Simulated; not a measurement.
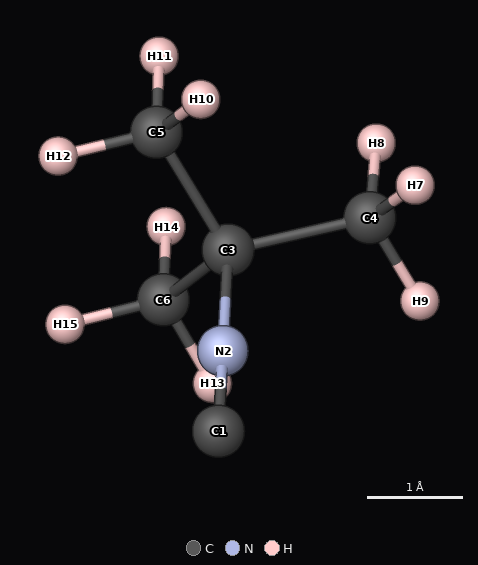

*The structure as given in the input (ball-and-stick view, seen at a tilt; atoms are numbered from 1 in the order of the input).*

Run report: C5H9N (charge +1), geometry relaxation

The run: geometry relaxation of C5H9N, charge +1, multiplicity 2. Method and program: HF/STO-3G, UHF.

The geometry was optimised with HF/STO-3G. Figures and captions count atoms from 1; the log counts them from 0 in places.

Output:
```
The last accepted step is kept in runs//last_step.txt (removed where the run ends without a failure and the disk answers)
Functional definition: HF
  name "HF"
  exchange = exact_x
  correlation = 0
593 factors; integrals over basis functions are off by at most 1.1e-5 eV
mean field evaluation 1: about -6681.7307 eV, gradient 2.0e1 eV
mean field evaluation 2: about -6681.9669 eV, gradient 2.0e1 eV
mean field evaluation 4: about -6685.1398 eV, gradient 4.3e0 eV
mean field evaluation 8: about -6685.9942 eV, gradient 1.1e0 eV
mean field evaluation 16: about -6678.7795 eV, gradient 2.6e1 eV
mean field evaluation 32: about -6682.3191 eV, gradient 1.2e1 eV
mean field -6686.07387319 eV, -245.7086828561 hartree, gradient 1.8e-5 eV, S^2 1.296727; 1 other end points of the search recorded, 0 dependent functions left out
the calculation of the forces begins
reference -6686.07387319 eV, -245.7086828561 hartree; 23, 22 occupied and 16, 17 virtual orbitals, 593 factors
relax step   1: F+E_penalty+E_count = -6686.07387319 eV  Δ(F+E_penalty+E_count) = +0.000e0 eV  max|allowed force component| = 3.079e0 eV/Å  Δτ_max = 0.0000 Å  (68 SCF iters, accepted)
these checks for a lower state are left out or cut short: starts, cluster_reference, orbital_swaps, neighbouring_geometries, increment
593 factors; integrals over basis functions are off by at most 1.6e-5 eV
mean field -6686.28363094 eV, -245.7163913113 hartree, gradient 1.3e-5 eV, S^2 1.448604; 0 other end points of the search recorded, 0 dependent functions left out
the calculation of the forces begins
reference -6686.28363094 eV, -245.7163913113 hartree; 23, 22 occupied and 16, 17 virtual orbitals, 593 factors
relax step   2: F+E_penalty+E_count = -6686.28363094 eV  Δ(F+E_penalty+E_count) = -2.098e-1 eV  max|allowed force component| = 8.887e-1 eV/Å  Δτ_max = 0.0735 Å  (43 SCF iters, accepted)
these checks for a lower state are left out or cut short: starts, cluster_reference, orbital_swaps, neighbouring_geometries, increment
593 factors; integrals over basis functions are off by at most 1.5e-5 eV
mean field -6686.36106378 eV, -245.7192369156 hartree, gradient 1.0e-5 eV, S^2 1.520901; 0 other end points of the search recorded, 0 dependent functions left out
the calculation of the forces begins
reference -6686.36106378 eV, -245.7192369156 hartree; 23, 22 occupied and 16, 17 virtual orbitals, 593 factors
relax step   3: F+E_penalty+E_count = -6686.36106378 eV  Δ(F+E_penalty+E_count) = -7.743e-2 eV  max|allowed force component| = 5.628e-1 eV/Å  Δτ_max = 0.0681 Å  (33 SCF iters, accepted)
these checks for a lower state are left out or cut short: starts, cluster_reference, orbital_swaps, neighbouring_geometries, increment
593 factors; integrals over basis functions are off by at most 1.6e-5 eV
mean field -6686.37238645 eV, -245.7196530162 hartree, gradient 1.1e-5 eV, S^2 1.520535; 0 other end points of the search recorded, 0 dependent functions left out
the calculation of the forces begins
reference -6686.37238645 eV, -245.7196530162 hartree; 23, 22 occupied and 16, 17 virtual orbitals, 593 factors
relax step   4: F+E_penalty+E_count = -6686.37238645 eV  Δ(F+E_penalty+E_count) = -1.132e-2 eV  max|allowed force component| = 1.322e-1 eV/Å  Δτ_max = 0.0213 Å  (33 SCF iters, accepted)
these checks for a lower state are left out or cut short: starts, cluster_reference, orbital_swaps, neighbouring_geometries, increment
593 factors; integrals over basis functions are off by at most 1.6e-5 eV
mean field evaluation 64: about -6686.3734 eV, gradient 3.7e-4 eV
mean field -6686.37340712 eV, -245.7196905251 hartree, gradient 1.1e-5 eV, S^2 1.517631; 0 other end points of the search recorded, 0 dependent functions left out
the calculation of the forces begins
reference -6686.37340712 eV, -245.7196905251 hartree; 23, 22 occupied and 16, 17 virtual orbitals, 593 factors
relax step   5: F+E_penalty+E_count = -6686.37340712 eV  Δ(F+E_penalty+E_count) = -1.021e-3 eV  max|allowed force component| = 1.773e-2 eV/Å  Δτ_max = 0.0056 Å  (33 SCF iters, accepted)
these checks for a lower state are left out or cut short: starts, cluster_reference, orbital_swaps, neighbouring_geometries, increment
593 factors; integrals over basis functions are off by at most 1.6e-5 eV
mean field -6686.37341589 eV, -245.7196908471 hartree, gradient 1.1e-5 eV, S^2 1.516191; 0 other end points of the search recorded, 0 dependent functions left out
the calculation of the forces begins
reference -6686.37341589 eV, -245.7196908471 hartree; 23, 22 occupied and 16, 17 virtual orbitals, 593 factors
relax step   6: F+E_penalty+E_count = -6686.37341589 eV  Δ(F+E_penalty+E_count) = -8.763e-6 eV  max|allowed force component| = 9.959e-3 eV/Å  Δτ_max = 0.0005 Å  (34 SCF iters, accepted)
593 factors; integrals over basis functions are off by at most 1.6e-5 eV
mean field evaluation 96: about -6683.7007 eV, gradient 4.8e0 eV
```

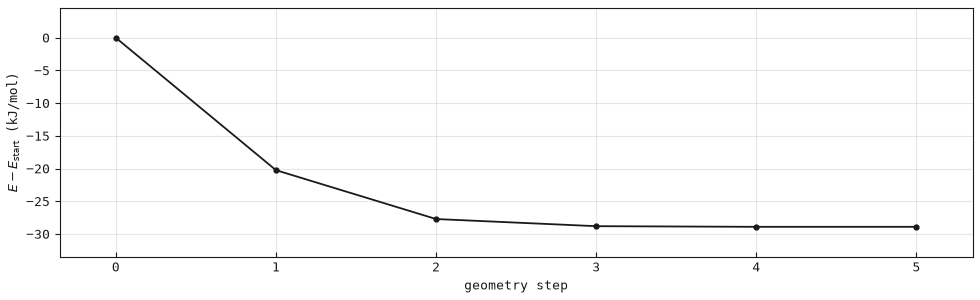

*Progress of the relaxation, step by step (the first geometry is step 0 here and step 1 in the log).*

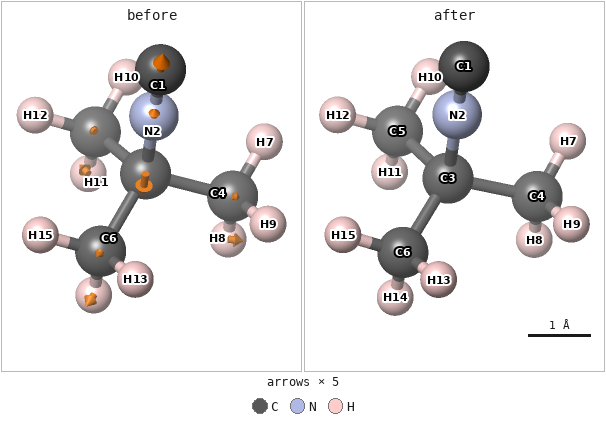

*Before (left) and after (right) the relaxation, at one scale (ball-and-stick view, seen at a tilt). The orange arrows give the displacements, magnified 5 times.*

After 5 geometry steps the energy has fallen by 28.9 kJ/mol. The largest force component goes from 3.1 to 0.01 eV/Å. The atom that moves furthest after the best rigid fit is C3 (0.11 Å). By element the largest moves are C 0.11 Å, H 0.05 Å, N 0.04 Å. Among the contacts that change: N2–C3 1.465 → 1.608 Å, C1–N2 1.171 → 1.217 Å, C3–C4 1.553 → 1.549 Å. Among the angles that change: N2–C3–C4 108.3° → 104.4°, C4–C3–C5 110.7° → 114.0°, C3–C4–H8 109.6° → 107.3°. (Atoms are counted from 1 in the order of the input.)

```
mean field -6686.37341589 eV, -245.7196908471 hartree, gradient 1.1e-5 eV, S^2 1.516191; 2 other end points of the search recorded, 0 dependent functions left out
the calculation of the forces begins
reference -6686.37341589 eV, -245.7196908471 hartree; 23, 22 occupied and 16, 17 virtual orbitals, 593 factors
Total energy: -6686.37341589 eV, -245.7196908471 hartree
Atom 0 at     2.264500    -0.414392     1.772533 Å, force     0.000305    -0.000055     0.000298 eV/Å
Atom 1 at     1.315653    -0.240757     1.029875 Å, force    -0.000683     0.000123    -0.000703 eV/Å
Atom 2 at     0.062525    -0.011442     0.048947 Å, force    -0.000311     0.000057    -0.000259 eV/Å
Atom 3 at    -1.001426    -1.024738     0.538396 Å, force     0.009405     0.003574     0.001305 eV/Å
Atom 4 at     0.618031    -0.314697    -1.364480 Å, force     0.002146     0.000656     0.009959 eV/Å
Atom 5 at    -0.331812     1.470315     0.266245 Å, force     0.006303    -0.007493     0.002687 eV/Å
Atom 6 at    -0.636312    -2.043694     0.449113 Å, force     0.001706    -0.005029    -0.000365 eV/Å
Atom 7 at    -1.874813    -0.907765    -0.097970 Å, force    -0.008520     0.001562    -0.006685 eV/Å
Atom 8 at    -1.286639    -0.821154     1.566377 Å, force    -0.001639     0.000911     0.005261 eV/Å
Atom 9 at     0.965476    -1.341447    -1.432359 Å, force     0.001805    -0.005241    -0.000532 eV/Å
Atom 10 at    -0.197678    -0.172849    -2.068713 Å, force    -0.008570     0.001578    -0.006698 eV/Å
Atom 11 at     1.423771     0.367635    -1.618951 Å, force     0.004013     0.003283    -0.001312 eV/Å
Atom 12 at    -0.624855     1.646305     1.297119 Å, force    -0.001444     0.000996     0.005096 eV/Å
Atom 13 at    -1.181119     1.676009    -0.380141 Å, force    -0.008541     0.001549    -0.006675 eV/Å
Atom 14 at     0.484708     2.132673    -0.006001 Å, force     0.004025     0.003528    -0.001376 eV/Å
Dipole moment:     0.598722    -0.109563     0.468642 e Å
```

Trajectory as extended XYZ (Å, eV, eV/Å), 6 frames, from step=1 to step=6:
```
15
Properties=species:S:1:pos:R:3:forces:R:3 step=1 energy=-6686.07387
C     2.2008   -0.4027    1.7226    2.8838  -0.5277   2.2571
N     1.2883   -0.2357    1.0084   -1.0377   0.1899  -0.8122
C     0.1463   -0.0268    0.1145   -3.0794   0.5635  -2.4104
C    -0.9834   -1.0080    0.5305    0.2366  -0.4096   0.5862
C     0.6092   -0.3097   -1.3407    0.7277  -0.1943   0.0091
C    -0.3249    1.4456    0.2629    0.4397   0.3470   0.5036
H    -0.6405   -2.0345    0.4479   -0.0269  -0.0742  -0.0527
H    -1.8424   -0.8718   -0.1190    0.1239   0.1587  -0.1016
H    -1.2860   -0.8215    1.5561   -0.0811   0.0278   0.0405
H     0.9599   -1.3328   -1.4326   -0.0287  -0.0750  -0.0503
H    -0.2217   -0.1611   -2.0233   -0.1193   0.0521   0.1842
H     1.4150    0.3628   -1.6175    0.0094   0.0675  -0.0659
H    -0.6243    1.6442    1.2872   -0.0819   0.0248   0.0408
H    -1.1723    1.6252   -0.3913    0.0233  -0.2159  -0.0607
H     0.4763    2.1268   -0.0060    0.0107   0.0654  -0.0678
15
Properties=species:S:1:pos:R:3:forces:R:3 step=2 energy=-6686.28363
C     2.2052   -0.4035    1.7261    0.6332  -0.1159   0.4956
N     1.2671   -0.2319    0.9918    0.7977  -0.1460   0.6243
C     0.0890   -0.0163    0.0697   -0.8887   0.1626  -0.6956
C    -0.9922   -1.0296    0.5491   -0.0488   0.1746  -0.2196
C     0.6315   -0.3177   -1.3588   -0.2710   0.0772   0.0414
C    -0.3209    1.4720    0.2762   -0.1407  -0.1676  -0.1823
H    -0.6421   -2.0544    0.4590    0.0535   0.0490  -0.0321
H    -1.8500   -0.8917   -0.1015   -0.1154  -0.0812   0.0217
H    -1.2922   -0.8329    1.5749    0.0491   0.0573  -0.0245
H     0.9764   -1.3448   -1.4429   -0.0341   0.0106   0.0709
H    -0.2008   -0.1685   -2.0394    0.0218  -0.0211  -0.1395
H     1.4347    0.3626   -1.6291   -0.0310   0.0222   0.0696
H    -0.6229    1.6608    1.3029    0.0129  -0.0777  -0.0098
H    -1.1681    1.6493   -0.3787   -0.0587   0.1302  -0.0014
H     0.4853    2.1467    0.0008    0.0204  -0.0744  -0.0187
15
Properties=species:S:1:pos:R:3:forces:R:3 step=3 energy=-6686.36106
C     2.2583   -0.4133    1.7676   -0.1574   0.0288  -0.1231
N     1.3081   -0.2394    1.0240    0.5141  -0.0941   0.4023
C     0.0836   -0.0153    0.0654   -0.5628   0.1030  -0.4405
C    -0.9997   -1.0258    0.5405    0.1873   0.1157  -0.0175
C     0.6207   -0.3153   -1.3634   -0.0138   0.0275   0.2187
C    -0.3297    1.4707    0.2682    0.1041  -0.1940   0.0162
H    -0.6421   -2.0478    0.4490   -0.0107   0.0174   0.0081
H    -1.8627   -0.8942   -0.1062   -0.0275  -0.0154   0.0008
H    -1.2934   -0.8240    1.5671    0.0046  -0.0114  -0.0182
H     0.9651   -1.3431   -1.4395   -0.0010   0.0217  -0.0034
H    -0.2070   -0.1682   -2.0516   -0.0001  -0.0034  -0.0314
H     1.4242    0.3676   -1.6261   -0.0118  -0.0185   0.0010
H    -0.6289    1.6522    1.2970    0.0086   0.0037  -0.0199
H    -1.1781    1.6567   -0.3844   -0.0162   0.0268  -0.0038
H     0.4815    2.1391   -0.0076   -0.0175  -0.0078   0.0108
15
Properties=species:S:1:pos:R:3:forces:R:3 step=4 energy=-6686.37239
C     2.2643   -0.4143    1.7723   -0.0721   0.0132  -0.0564
N     1.3145   -0.2406    1.0290    0.1322  -0.0242   0.1033
C     0.0670   -0.0123    0.0525   -0.1215   0.0222  -0.0950
C    -1.0021   -1.0263    0.5397    0.0920   0.0819  -0.0361
C     0.6196   -0.3152   -1.3658   -0.0404   0.0239   0.1195
C    -0.3316    1.4722    0.2672    0.0373  -0.1221  -0.0138
H    -0.6379   -2.0459    0.4494   -0.0091   0.0085   0.0059
H    -1.8724   -0.9048   -0.1002   -0.0113  -0.0128   0.0074
H    -1.2891   -0.8221    1.5674    0.0003  -0.0092  -0.0102
H     0.9658   -1.3427   -1.4348    0.0005   0.0127  -0.0053
H    -0.2001   -0.1716   -2.0652    0.0086  -0.0041  -0.0159
H     1.4248    0.3679   -1.6214   -0.0061  -0.0120  -0.0026
H    -0.6261    1.6486    1.2980    0.0043   0.0055  -0.0118
H    -1.1809    1.6717   -0.3813   -0.0030   0.0179   0.0041
H     0.4843    2.1354   -0.0066   -0.0118  -0.0015   0.0070
15
Properties=species:S:1:pos:R:3:forces:R:3 step=5 energy=-6686.37341
C     2.2648   -0.4145    1.7728   -0.0177   0.0032  -0.0138
N     1.3157   -0.2408    1.0299    0.0171  -0.0031   0.0133
C     0.0626   -0.0115    0.0490   -0.0073   0.0013  -0.0057
C    -1.0016   -1.0249    0.5384    0.0127   0.0105  -0.0041
C     0.6181   -0.3147   -1.3647   -0.0046   0.0030   0.0161
C    -0.3319    1.4705    0.2663    0.0056  -0.0160  -0.0012
H    -0.6360   -2.0438    0.4492   -0.0038   0.0002   0.0009
H    -1.8749   -0.9077   -0.0985    0.0004  -0.0023   0.0028
H    -1.2868   -0.8209    1.5665   -0.0022  -0.0027  -0.0017
H     0.9654   -1.3417   -1.4323   -0.0001   0.0018  -0.0034
H    -0.1981   -0.1725   -2.0688    0.0034  -0.0010  -0.0007
H     1.4241    0.3677   -1.6188   -0.0012  -0.0022  -0.0030
H    -0.6247    1.6462    1.2974   -0.0007   0.0030  -0.0023
H    -1.1815    1.6757   -0.3803    0.0017   0.0023   0.0023
H     0.4849    2.1327   -0.0062   -0.0033   0.0019   0.0007
15
Properties=species:S:1:pos:R:3:forces:R:3 step=6 energy=-6686.37342
C     2.2645   -0.4144    1.7725    0.0003  -0.0001   0.0003
N     1.3157   -0.2408    1.0299   -0.0007   0.0001  -0.0007
C     0.0625   -0.0114    0.0489   -0.0003   0.0001  -0.0003
C    -1.0014   -1.0247    0.5384    0.0094   0.0036   0.0013
C     0.6180   -0.3147   -1.3645    0.0021   0.0007   0.0100
C    -0.3318    1.4703    0.2662    0.0063  -0.0075   0.0027
H    -0.6363   -2.0437    0.4491    0.0017  -0.0050  -0.0004
H    -1.8748   -0.9078   -0.0980   -0.0085   0.0016  -0.0067
H    -1.2866   -0.8212    1.5664   -0.0016   0.0009   0.0053
H     0.9655   -1.3414   -1.4324    0.0018  -0.0052  -0.0005
H    -0.1977   -0.1728   -2.0687   -0.0086   0.0016  -0.0067
H     1.4238    0.3676   -1.6190    0.0040   0.0033  -0.0013
H    -0.6249    1.6463    1.2971   -0.0014   0.0010   0.0051
H    -1.1811    1.6760   -0.3801   -0.0085   0.0015  -0.0067
H     0.4847    2.1327   -0.0060    0.0040   0.0035  -0.0014
```

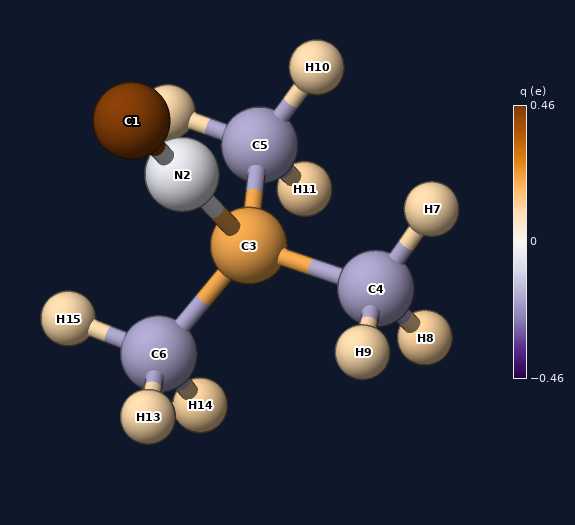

*Mulliken charges, as the colour of each atom (ball-and-stick view, seen at a tilt; atoms are numbered from 1 in the order of the input).*

By element: C −0.19 to +0.44, N −0.04 and H +0.10 to +0.12 e.

The run was set up as follows.

The input:
```yaml
crystal:
  periodic: [false, false, false]
  atoms:
    - {symbol: C, position_ang: [2.200778, -0.402730, 1.722574]}
    - {symbol: N, position_ang: [1.288253, -0.235742, 1.008425]}
    - {symbol: C, position_ang: [0.146294, -0.026771, 0.114528]}
    - {symbol: C, position_ang: [-0.983399, -1.007982, 0.530534]}
    - {symbol: C, position_ang: [0.609163, -0.309709, -1.340719]}
    - {symbol: C, position_ang: [-0.324926, 1.445633, 0.262925]}
    - {symbol: H, position_ang: [-0.640480, -2.034502, 0.447938]}
    - {symbol: H, position_ang: [-1.842436, -0.871796, -0.118954]}
    - {symbol: H, position_ang: [-1.286018, -0.821452, 1.556102]}
    - {symbol: H, position_ang: [0.959880, -1.332802, -1.432580]}
    - {symbol: H, position_ang: [-0.221733, -0.161121, -2.023259]}
    - {symbol: H, position_ang: [1.414985, 0.362761, -1.617481]}
    - {symbol: H, position_ang: [-0.624267, 1.644240, 1.287186]}
    - {symbol: H, position_ang: [-1.172344, 1.625195, -0.391266]}
    - {symbol: H, position_ang: [0.476261, 2.126778, -0.005963]}
basis:
  gaussian:
    orbitals: STO-3G
total_charge: 1
magnetization:
  spin_polarized: true
  initial_magnetization: 1
hamiltonian:
  xc: hf
relax: {}
```

Launched with:
```bash
dft run input.yaml --threads 1 --pin off --max-ram 3480MiB --events-out events.jsonl --progress --plain --runs-dir runs
```

Summary:

| quantity | value |
| --- | --- |
| outcome | converged |
| total energy | −245.719691 hartree |
| basis functions | 39 |
| largest force | 0.011 eV/Å |
| ⟨S²⟩ | 1.516 |
| SCF solution under orbital rotations | stable |
| hardware | 1 thread of Arm Neoverse V2, 24 GiB of memory available, shared host |
| wall time | 7.8 s |
| peak memory | 0.098 GiB |

Notes:

⟨S²⟩ is 1.52 against 0.75 for a pure state: the solution is spin-contaminated.
